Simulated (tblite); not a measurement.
# Geometry relaxation of C$_{2}$H$_{9}$FSSi$_{2}$

The run: geometry relaxation of C$_{2}$H$_{9}$FSSi$_{2}$, SMILES C[SiH2]S[Si@@H](C)F. Method and program: GFN2-xTB geometry optimisation, gas phase (tblite 0.8.0).

It belongs to a series of runs on one base structure; here: Si replaced by C.

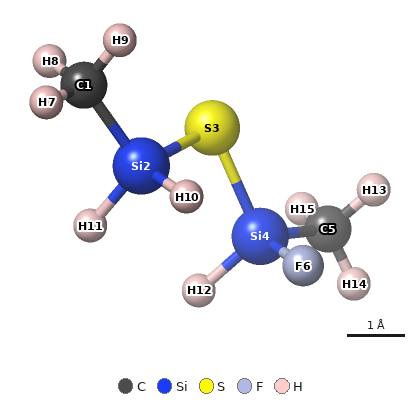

*The starting structure (ball-and-stick view, seen at a tilt; atoms are numbered from 1 in the order of the input).*

Bond lengths as drawn: C–H 1.09 to 1.10 Å, C–Si 1.84 to 1.86 Å, F–Si 1.60 Å, H–Si 1.47 to 1.50 Å and S–Si 2.13 to 2.14 Å.

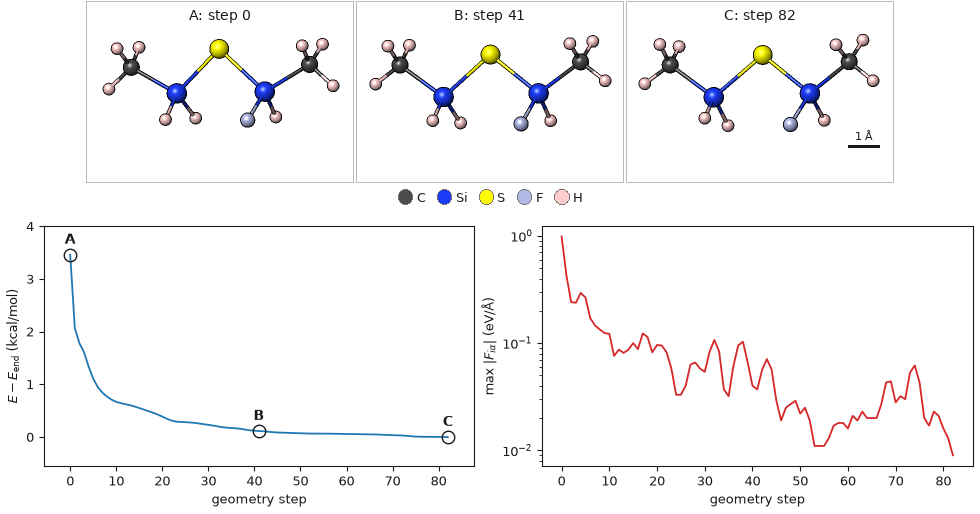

*Frames of the relaxation (ball-and-stick view, seen at a tilt) above the curves, on which the letters mark them (steps are counted from 0).*

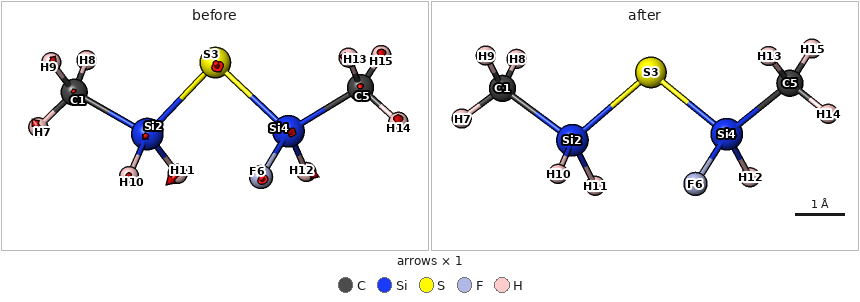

*Before (left) and after (right) the relaxation, at one scale (ball-and-stick view, seen at a tilt). The red arrows give the displacements, at true length.*

The energy falls by 3.46 kcal/mol in 82 geometry steps. The largest force component goes from 0.99 to 0.009 eV/Å. S3 moves most after the best rigid fit: 0.38 Å. By element the largest moves are S 0.38 Å, H 0.35 Å, F 0.30 Å, Si 0.24 Å, C 0.13 Å. Distances before and after: Si4–H12 1.497 → 1.451 Å, Si4–C5 1.841 → 1.883 Å, Si2–S3 2.126 → 2.164 Å, C1–Si2 1.859 → 1.888 Å. Among the angles that change: Si2–S3–Si4 94.9° → 102.6°, F6–Si4–H12 109.5° → 102.9°, C5–Si4–H12 110.0° → 116.5°. (Atoms are counted from 1 in the order of the input.)

The input that produced these results follows, with the program's output.

### Input
```
{"job": {"kind": "relax", "xc": "GFN2-xTB", "basis": "xTB"}, "charge": 0, "multiplicity": 1}
C      3.181500     0.026200     0.935700
Si     1.536700    -0.515000     0.260500
S      0.059900     0.893400     0.856500
Si    -1.573900    -0.165600    -0.036400
C     -3.141700     0.747500     0.276800
F     -1.339000    -0.275000    -1.611300
H      3.965000    -0.673000     0.660500
H      3.161500     0.104500     2.032900
H      3.460500     1.007300     0.544300
H      1.598800    -0.603300    -1.203600
H      1.184900    -1.847600     0.832200
H     -1.653400    -1.539600     0.553600
H     -3.106300     1.756200    -0.150800
H     -3.988300     0.230400    -0.184600
H     -3.350500     0.861400     1.341200
```

The first line tells a small driver script what to run in tblite; the rest is the geometry in Å.

Launch command:
```bash
OMP_NUM_THREADS=1 python <driver script> task.json out
```

### What the program printed
```
step      E/eV     max force
  0    -555.42873    1.347
  1    -555.48909    0.504
  2    -555.50155    0.280
  3    -555.50895    0.274
  4    -555.52082    0.302
  5    -555.53071    0.291
  6    -555.53772    0.196
  7    -555.54222    0.160
  8    -555.54553    0.144
  9    -555.54803    0.143
 10    -555.54984    0.124
 11    -555.55089    0.106
 12    -555.55170    0.094
 13    -555.55258    0.093
 14    -555.55365    0.102
 15    -555.55490    0.102
 16    -555.55618    0.092
 17    -555.55743    0.141
 18    -555.55876    0.149
 19    -555.56027    0.106
 20    -555.56194    0.113
 21    -555.56374    0.109
 22    -555.56524    0.097
 23    -555.56605    0.067
 24    -555.56637    0.044
 25    -555.56654    0.043
 26    -555.56676    0.050
 27    -555.56711    0.071
 28    -555.56763    0.075
 29    -555.56820    0.065
 30    -555.56874    0.056
 31    -555.56930    0.084
 32    -555.56996    0.107
 33    -555.57061    0.084
 34    -555.57104    0.043
 35    -555.57130    0.039
 36    -555.57155    0.062
 37    -555.57198    0.097
 38    -555.57260    0.107
 39    -555.57321    0.073
 40    -555.57357    0.041
 41    -555.57379    0.040
 42    -555.57403    0.059
 43    -555.57438    0.076
 44    -555.57475    0.061
 45    -555.57501    0.035
 46    -555.57515    0.026
 47    -555.57527    0.028
 48    -555.57541    0.030
 49    -555.57553    0.031
 50    -555.57566    0.028
 51    -555.57578    0.030
 52    -555.57588    0.024
 53    -555.57593    0.015
 54    -555.57595    0.013
 55    -555.57596    0.012
 56    -555.57599    0.017
 57    -555.57604    0.023
 58    -555.57610    0.020
 59    -555.57617    0.018
 60    -555.57623    0.019
 61    -555.57629    0.024
 62    -555.57636    0.025
 63    -555.57644    0.024
 64    -555.57651    0.020
 65    -555.57656    0.020
 66    -555.57662    0.026
 67    -555.57672    0.032
 68    -555.57688    0.043
 69    -555.57707    0.044
 70    -555.57722    0.029
 71    -555.57735    0.034
 72    -555.57750    0.033
 73    -555.57775    0.053
 74    -555.57809    0.062
 75    -555.57837    0.043
 76    -555.57850    0.020
 77    -555.57855    0.019
 78    -555.57858    0.023
 79    -555.57862    0.022
 80    -555.57868    0.017
 81    -555.57873    0.014
 82    -555.57877    0.010
```

### Trajectory as extended XYZ (Å, eV, eV/Å), 15 of the 83 frames kept, from step=0 to step=82
```
15
Properties=species:S:1:pos:R:3:forces:R:3 step=0 energy=-555.42873
C     3.1815    0.0262    0.9357    0.5400   0.4850   0.5550
Si    1.5367   -0.5150    0.2605    0.0130  -0.9620  -0.2840
S     0.0599    0.8934    0.8565   -0.2890   0.0600  -0.0640
Si   -1.5739   -0.1656   -0.0364    0.3510  -0.9070   0.9320
C    -3.1417    0.7475    0.2768   -0.9860   0.7480  -0.0030
F    -1.3390   -0.2750   -1.6113    0.1270  -0.1490  -0.3720
H     3.9650   -0.6730    0.6605   -0.0460   0.0160   0.0390
H     3.1615    0.1045    2.0329    0.0560  -0.0260  -0.4310
H     3.4605    1.0073    0.5443    0.0000  -0.1550   0.1160
H     1.5988   -0.6033   -1.2036   -0.1000   0.0280   0.1370
H     1.1849   -1.8476    0.8322    0.0180   0.4180  -0.1920
H    -1.6534   -1.5396    0.5536    0.1690   0.5850  -0.4920
H    -3.1063    1.7562   -0.1508   -0.0470  -0.2120   0.1070
H    -3.9883    0.2304   -0.1846    0.1680   0.1300   0.1510
H    -3.3505    0.8614    1.3412    0.0280  -0.0590  -0.1990
15
Properties=species:S:1:pos:R:3:forces:R:3 step=6 energy=-555.53772
C     3.2102    0.0434    0.9487    0.0500  -0.0060   0.0310
Si    1.5784   -0.5628    0.2435   -0.1540   0.1220   0.0020
S     0.0584    0.8585    0.8337    0.1710   0.0440   0.0810
Si   -1.5996   -0.1739    0.0078    0.0480  -0.0660  -0.0260
C    -3.1822    0.7806    0.2769   -0.0880   0.0400   0.0370
F    -1.3270   -0.3176   -1.5743   -0.0130  -0.0610  -0.1360
H     3.9835   -0.6653    0.6765    0.1390   0.0520   0.0230
H     3.1797    0.1124    2.0316    0.0070   0.0210  -0.0020
H     3.4776    1.0205    0.5579    0.0310  -0.0250   0.0150
H     1.5781   -0.6062   -1.2109    0.0310  -0.0420  -0.0670
H     1.1690   -1.8386    0.8210    0.0240  -0.0930   0.0020
H    -1.6189   -1.5382    0.4849   -0.0280  -0.1540   0.0000
H    -3.1241    1.7768   -0.1532   -0.0700  -0.0240   0.0410
H    -4.0119    0.2475   -0.1758   -0.0500   0.0860  -0.0110
H    -3.3756    0.8710    1.3394   -0.0980   0.1070   0.0110
15
Properties=species:S:1:pos:R:3:forces:R:3 step=12 energy=-555.55170
C     3.2229    0.0415    0.9504    0.0280   0.0130   0.0050
Si    1.5855   -0.5653    0.2386    0.0010   0.0650   0.0150
S     0.0687    0.8544    0.8408   -0.0180  -0.0870  -0.0320
Si   -1.6045   -0.1828    0.0111   -0.0520   0.0360  -0.0090
C    -3.1949    0.7871    0.2835   -0.0130   0.0150   0.0000
F    -1.3322   -0.3426   -1.5760   -0.0450   0.0130   0.0270
H     4.0184   -0.6483    0.6892    0.0270  -0.0030   0.0090
H     3.1859    0.1181    2.0329   -0.0170  -0.0110   0.0030
H     3.4896    1.0204    0.5643   -0.0110   0.0160  -0.0160
H     1.5810   -0.6176   -1.2193    0.0380  -0.0130   0.0070
H     1.1765   -1.8475    0.8115    0.0440  -0.0310  -0.0080
H    -1.6173   -1.5634    0.4612   -0.0410   0.0040   0.0100
H    -3.1425    1.7834   -0.1472    0.0440  -0.0100  -0.0060
H    -4.0335    0.2716   -0.1753    0.0130  -0.0030   0.0060
H    -3.4079    0.8988    1.3418    0.0030  -0.0040  -0.0110
15
Properties=species:S:1:pos:R:3:forces:R:3 step=18 energy=-555.55876
C     3.2420    0.0477    0.9526   -0.0520   0.0110  -0.0040
Si    1.6038   -0.5629    0.2386    0.0860  -0.1140  -0.0410
S     0.0575    0.8172    0.8396   -0.0190   0.0060   0.0050
Si   -1.6349   -0.1933    0.0121    0.0450  -0.0040   0.0110
C    -3.2096    0.7992    0.2885    0.0460  -0.0220  -0.0180
F    -1.3736   -0.3461   -1.5768   -0.0360   0.0140   0.0100
H     4.0534   -0.6316    0.7049   -0.0780   0.0250  -0.0060
H     3.1823    0.1189    2.0348    0.0430   0.0460  -0.0030
H     3.4944    1.0294    0.5624    0.0200   0.0030   0.0470
H     1.6151   -0.6319   -1.2175    0.0110   0.0330  -0.0260
H     1.2240   -1.8623    0.7933    0.0140  -0.0180   0.0200
H    -1.6552   -1.5733    0.4568   -0.0430  -0.0330   0.0200
H    -3.1267    1.7896   -0.1501   -0.0280   0.0100   0.0000
H    -4.0474    0.2880   -0.1756   -0.0260   0.0450  -0.0010
H    -3.4296    0.9193    1.3440    0.0170   0.0000  -0.0130
15
Properties=species:S:1:pos:R:3:forces:R:3 step=23 energy=-555.56605
C     3.2496    0.0640    0.9588    0.0100   0.0020   0.0160
Si    1.6366   -0.5890    0.2264   -0.0580   0.0310   0.0130
S     0.0568    0.7646    0.8362    0.0340  -0.0440  -0.0150
Si   -1.6599   -0.2121    0.0191   -0.0110  -0.0240  -0.0030
C    -3.2174    0.8116    0.2875    0.0080   0.0030   0.0080
F    -1.4351   -0.3440   -1.5770    0.0220  -0.0320  -0.0010
H     4.0656   -0.6091    0.7174    0.0160  -0.0100  -0.0160
H     3.1926    0.1387    2.0404   -0.0230   0.0150   0.0210
H     3.5052    1.0471    0.5755   -0.0340   0.0120  -0.0140
H     1.6607   -0.6342   -1.2314   -0.0030   0.0090  -0.0010
H     1.2845   -1.8951    0.7837    0.0080  -0.0130  -0.0110
H    -1.7186   -1.5948    0.4615   -0.0090   0.0230  -0.0110
H    -3.1147    1.7995   -0.1547   -0.0100  -0.0090   0.0200
H    -4.0689    0.3217   -0.1771    0.0250   0.0230  -0.0020
H    -3.4414    0.9389    1.3413    0.0240   0.0140  -0.0040
15
Properties=species:S:1:pos:R:3:forces:R:3 step=29 energy=-555.56820
C     3.2473    0.0689    0.9646   -0.0240   0.0120  -0.0200
Si    1.6420   -0.5975    0.2254    0.0220  -0.0010  -0.0080
S     0.0579    0.7377    0.8348   -0.0580   0.0210   0.0190
Si   -1.6687   -0.2232    0.0147    0.0190   0.0330  -0.0050
C    -3.2130    0.8201    0.2909    0.0250   0.0060  -0.0210
F    -1.4394   -0.3656   -1.5803    0.0090  -0.0190   0.0170
H     4.0688   -0.5981    0.7181   -0.0090   0.0400   0.0450
H     3.1847    0.1524    2.0464    0.0120  -0.0210  -0.0330
H     3.4861    1.0540    0.5740   -0.0020  -0.0030   0.0020
H     1.6727   -0.6276   -1.2319   -0.0030  -0.0010  -0.0190
H     1.3092   -1.9113    0.7707   -0.0140  -0.0440   0.0000
H    -1.7467   -1.6011    0.4613   -0.0050  -0.0190   0.0010
H    -3.1094    1.8083   -0.1484    0.0380   0.0170   0.0000
H    -4.0667    0.3401   -0.1792   -0.0090   0.0060   0.0470
H    -3.4293    0.9507    1.3464    0.0000  -0.0260  -0.0280
15
Properties=species:S:1:pos:R:3:forces:R:3 step=35 energy=-555.57130
C     3.2338    0.0808    0.9665    0.0000   0.0000  -0.0020
Si    1.6436   -0.6152    0.2212    0.0230  -0.0050  -0.0070
S     0.0480    0.7062    0.8430    0.0100  -0.0130   0.0140
Si   -1.6765   -0.2376    0.0075    0.0050  -0.0070   0.0070
C    -3.1976    0.8365    0.2890   -0.0040  -0.0150   0.0060
F    -1.4335   -0.4104   -1.5819    0.0010   0.0120   0.0040
H     4.0726   -0.5678    0.7336    0.0020   0.0100  -0.0140
H     3.1714    0.1661    2.0474   -0.0320   0.0100  -0.0040
H     3.4529    1.0681    0.5701    0.0050   0.0030   0.0150
H     1.6842   -0.6169   -1.2376   -0.0200  -0.0150   0.0080
H     1.3371   -1.9465    0.7467   -0.0200   0.0250  -0.0180
H    -1.7878   -1.6118    0.4602    0.0030  -0.0120   0.0110
H    -3.0828    1.8288   -0.1391    0.0280  -0.0240  -0.0120
H    -4.0659    0.3702   -0.1663   -0.0180   0.0240  -0.0220
H    -3.4038    0.9573    1.3471    0.0190   0.0070   0.0130
15
Properties=species:S:1:pos:R:3:forces:R:3 step=41 energy=-555.57379
C     3.2232    0.0948    0.9667   -0.0010   0.0070   0.0040
Si    1.6509   -0.6283    0.2121   -0.0290   0.0040  -0.0150
S     0.0438    0.6671    0.8603   -0.0050  -0.0090  -0.0020
Si   -1.6827   -0.2589    0.0081   -0.0130  -0.0370   0.0100
C    -3.1837    0.8428    0.2883    0.0170   0.0110   0.0060
F    -1.4293   -0.4398   -1.5786    0.0040   0.0150   0.0010
H     4.0792   -0.5335    0.7431    0.0000  -0.0110   0.0050
H     3.1393    0.1811    2.0458    0.0040  -0.0070   0.0150
H     3.4277    1.0870    0.5755   -0.0090   0.0170  -0.0050
H     1.6820   -0.6185   -1.2452   -0.0090  -0.0020  -0.0250
H     1.3477   -1.9678    0.7157    0.0040   0.0090   0.0060
H    -1.8224   -1.6282    0.4670    0.0140  -0.0200   0.0050
H    -3.0353    1.8309   -0.1383    0.0070   0.0110   0.0010
H    -4.0736    0.4135   -0.1630    0.0350  -0.0110  -0.0010
H    -3.3713    0.9659    1.3500   -0.0200   0.0230  -0.0050
15
Properties=species:S:1:pos:R:3:forces:R:3 step=47 energy=-555.57527
C     3.2130    0.1030    0.9664   -0.0060  -0.0030  -0.0030
Si    1.6483   -0.6307    0.2008    0.0210   0.0120   0.0070
S     0.0376    0.6449    0.8701   -0.0030   0.0120   0.0090
Si   -1.6866   -0.2801    0.0139    0.0080   0.0250   0.0110
C    -3.1686    0.8482    0.2901   -0.0020  -0.0010  -0.0010
F    -1.4243   -0.4469   -1.5732   -0.0120  -0.0120   0.0180
H     4.0766   -0.5183    0.7486   -0.0200   0.0090  -0.0050
H     3.1219    0.1852    2.0462   -0.0050  -0.0060  -0.0170
H     3.4105    1.0993    0.5794   -0.0070  -0.0170   0.0050
H     1.6727   -0.6203   -1.2576    0.0000   0.0100   0.0000
H     1.3509   -1.9714    0.7023    0.0130  -0.0150   0.0050
H    -1.8304   -1.6488    0.4737    0.0020  -0.0080  -0.0160
H    -3.0031    1.8331   -0.1390    0.0130  -0.0110  -0.0040
H    -4.0618    0.4302   -0.1642    0.0050  -0.0020  -0.0040
H    -3.3610    0.9805    1.3500   -0.0070   0.0060  -0.0060
15
Properties=species:S:1:pos:R:3:forces:R:3 step=53 energy=-555.57593
C     3.2053    0.1075    0.9657    0.0000  -0.0010  -0.0040
Si    1.6484   -0.6336    0.1960   -0.0100  -0.0080   0.0000
S     0.0366    0.6336    0.8804    0.0040  -0.0070   0.0030
Si   -1.6879   -0.2883    0.0235    0.0040  -0.0060   0.0010
C    -3.1609    0.8525    0.2916   -0.0010   0.0010  -0.0020
F    -1.4295   -0.4591   -1.5638    0.0020   0.0010  -0.0020
H     4.0726   -0.5074    0.7488    0.0070  -0.0050  -0.0040
H     3.1088    0.1865    2.0447    0.0030  -0.0030   0.0030
H     3.3968    1.1051    0.5814    0.0010   0.0080   0.0000
H     1.6706   -0.6151   -1.2627   -0.0060   0.0090   0.0110
H     1.3658   -1.9799    0.6936    0.0040   0.0030  -0.0050
H    -1.8386   -1.6611    0.4690    0.0040   0.0040   0.0100
H    -2.9788    1.8323   -0.1418   -0.0030   0.0040  -0.0070
H    -4.0545    0.4415   -0.1675   -0.0040   0.0030  -0.0040
H    -3.3591    0.9936    1.3489   -0.0050  -0.0010   0.0010
15
Properties=species:S:1:pos:R:3:forces:R:3 step=59 energy=-555.57617
C     3.2048    0.1073    0.9632    0.0040  -0.0020   0.0100
Si    1.6468   -0.6353    0.1981    0.0050   0.0080  -0.0010
S     0.0368    0.6290    0.8882   -0.0070   0.0040   0.0140
Si   -1.6870   -0.2901    0.0272   -0.0160   0.0050   0.0020
C    -3.1599    0.8536    0.2892   -0.0070  -0.0020  -0.0070
F    -1.4281   -0.4610   -1.5602    0.0040  -0.0020   0.0070
H     4.0724   -0.5069    0.7440    0.0010   0.0110  -0.0080
H     3.1093    0.1824    2.0426    0.0090   0.0010   0.0070
H     3.3936    1.1073    0.5826    0.0020  -0.0130  -0.0010
H     1.6628   -0.6047   -1.2591   -0.0030  -0.0020  -0.0180
H     1.3709   -1.9844    0.6896   -0.0010  -0.0050  -0.0010
H    -1.8343   -1.6621    0.4766   -0.0040   0.0050   0.0030
H    -2.9753    1.8318   -0.1478    0.0020  -0.0050   0.0120
H    -4.0535    0.4446   -0.1722    0.0030  -0.0090  -0.0070
H    -3.3637    0.9965    1.3456    0.0090   0.0060  -0.0120
15
Properties=species:S:1:pos:R:3:forces:R:3 step=64 energy=-555.57651
C     3.2038    0.1074    0.9630    0.0000   0.0010  -0.0050
Si    1.6459   -0.6368    0.1979   -0.0010   0.0060  -0.0040
S     0.0331    0.6166    0.9059    0.0030  -0.0050   0.0050
Si   -1.6905   -0.2945    0.0346    0.0180   0.0000   0.0060
C    -3.1593    0.8560    0.2836    0.0050   0.0020   0.0020
F    -1.4256   -0.4682   -1.5515    0.0050  -0.0050   0.0050
H     4.0746   -0.4989    0.7362   -0.0010  -0.0090   0.0010
H     3.1121    0.1783    2.0431    0.0110  -0.0030  -0.0020
H     3.3866    1.1090    0.5845   -0.0030   0.0090   0.0030
H     1.6512   -0.5907   -1.2601    0.0020  -0.0050   0.0060
H     1.3817   -1.9931    0.6788   -0.0040   0.0140  -0.0080
H    -1.8356   -1.6647    0.4890   -0.0200  -0.0020  -0.0020
H    -2.9647    1.8320   -0.1531   -0.0040   0.0050  -0.0140
H    -4.0518    0.4498   -0.1821   -0.0010   0.0000  -0.0010
H    -3.3659    1.0059    1.3379   -0.0090  -0.0080   0.0060
15
Properties=species:S:1:pos:R:3:forces:R:3 step=70 energy=-555.57722
C     3.2046    0.1086    0.9600    0.0040   0.0060  -0.0050
Si    1.6445   -0.6324    0.1972   -0.0080  -0.0130   0.0080
S     0.0295    0.5915    0.9506    0.0020   0.0040  -0.0070
Si   -1.6903   -0.3015    0.0550   -0.0250  -0.0080   0.0010
C    -3.1552    0.8618    0.2715   -0.0020  -0.0020   0.0010
F    -1.4108   -0.4883   -1.5272    0.0190   0.0000   0.0030
H     4.0761   -0.4901    0.7158    0.0030   0.0100  -0.0190
H     3.1301    0.1651    2.0423   -0.0200  -0.0070  -0.0040
H     3.3716    1.1169    0.5921    0.0280   0.0050   0.0050
H     1.6283   -0.5642   -1.2597    0.0100   0.0120   0.0060
H     1.3979   -2.0004    0.6505   -0.0090  -0.0050   0.0070
H    -1.8585   -1.6678    0.5139   -0.0160   0.0020  -0.0010
H    -2.9506    1.8329   -0.1729    0.0010  -0.0090   0.0160
H    -4.0442    0.4578   -0.2036    0.0120  -0.0100  -0.0010
H    -3.3773    1.0181    1.3220   -0.0010   0.0140  -0.0080
15
Properties=species:S:1:pos:R:3:forces:R:3 step=76 energy=-555.57850
C     3.2037    0.1178    0.9493    0.0020  -0.0050  -0.0010
Si    1.6413   -0.6310    0.1967    0.0110   0.0130  -0.0080
S     0.0188    0.5300    1.0309   -0.0080  -0.0010  -0.0050
Si   -1.7008   -0.3248    0.0971    0.0100   0.0000  -0.0030
C    -3.1439    0.8740    0.2506   -0.0040  -0.0030   0.0000
F    -1.3724   -0.5329   -1.4733    0.0040  -0.0030   0.0040
H     4.0791   -0.4585    0.6674    0.0000   0.0000   0.0050
H     3.1456    0.1372    2.0341    0.0070  -0.0080  -0.0090
H     3.3541    1.1400    0.6129   -0.0120  -0.0070   0.0010
H     1.5953   -0.5050   -1.2551    0.0050   0.0130  -0.0070
H     1.4302   -2.0217    0.5955   -0.0030   0.0010   0.0200
H    -1.9283   -1.6803    0.5617   -0.0030  -0.0070   0.0020
H    -2.9079    1.8328   -0.2036    0.0070   0.0030  -0.0030
H    -4.0225    0.4747   -0.2464   -0.0140   0.0050   0.0020
H    -3.3969    1.0558    1.2896   -0.0030  -0.0010   0.0040
15
Properties=species:S:1:pos:R:3:forces:R:3 step=82 energy=-555.57877
C     3.2081    0.1130    0.9480   -0.0020   0.0000   0.0020
Si    1.6409   -0.6262    0.1971   -0.0080   0.0010  -0.0040
S     0.0194    0.5439    1.0234   -0.0030  -0.0050  -0.0080
Si   -1.6988   -0.3203    0.0951    0.0070  -0.0010   0.0010
C    -3.1492    0.8699    0.2510    0.0010   0.0000   0.0000
F    -1.3668   -0.5265   -1.4749   -0.0040  -0.0040   0.0040
H     4.0805   -0.4672    0.6649   -0.0010   0.0020  -0.0020
H     3.1517    0.1308    2.0326    0.0050  -0.0040   0.0010
H     3.3613    1.1349    0.6125   -0.0010  -0.0020   0.0020
H     1.5994   -0.5028   -1.2557    0.0020   0.0010   0.0090
H     1.4188   -2.0115    0.6111    0.0020   0.0080  -0.0020
H    -1.9224   -1.6770    0.5591    0.0040   0.0000   0.0000
H    -2.9180    1.8301   -0.2026    0.0010   0.0020  -0.0050
H    -4.0270    0.4665   -0.2444   -0.0050   0.0050  -0.0020
H    -3.4022    1.0503    1.2904    0.0030  -0.0030   0.0040
```

### Results in brief

```csv
quantity,value
outcome,converged
total energy,−555.5788 eV
hardware,"1 CPU thread, shared host"
wall time,0.97 s
peak memory,0.18 GiB
```

Hardware: one thread of Arm Neoverse N1. The machine was shared with other jobs.
